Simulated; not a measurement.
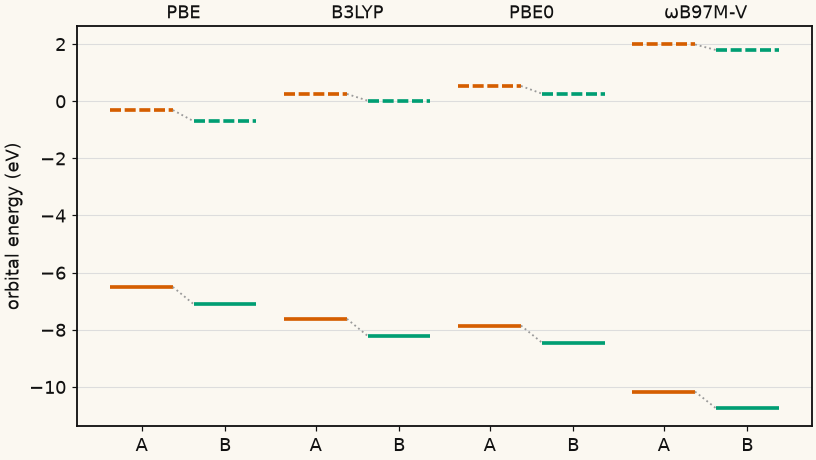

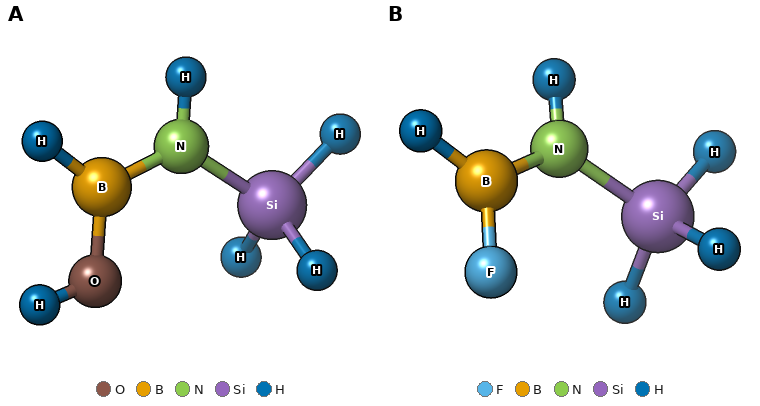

One change: A, BSiNH₆O (SMILES OBN[SiH3]), becomes B, BSiNH₅F (SMILES FBN[SiH3]). OH on B is replaced by F. HOMO (solid) and LUMO (dashed) computed in def2-TZVPP at PBE0-D4/def2-TZVP geometries, both minima by their frequencies, gas phase. Empty levels above zero depend strongly on the basis.

Q: What does the change do to HOMO and LUMO?

A: PBE: the HOMO falls by 0.60 eV, the LUMO falls by 0.39 eV, and the separation goes from 6.19 to 6.40 eV. B3LYP: the HOMO falls by 0.60 eV, the LUMO falls by 0.24 eV, and the separation goes from 7.87 to 8.24 eV. PBE0: the HOMO falls by 0.60 eV, the LUMO falls by 0.27 eV, and the separation goes from 8.39 to 8.71 eV. ωB97M-V: the HOMO falls by 0.58 eV, the LUMO falls by 0.19 eV, and the separation goes from 12.15 to 12.54 eV.

Q: Do the functionals agree on the effect?

A: They agree on the direction for both levels; the HOMO shift lies between −0.60 and −0.58 eV and the LUMO shift between −0.39 and −0.19 eV, while the separations themselves differ by up to 6.1 eV between functionals.

Note: one conformer of each flexible molecule.
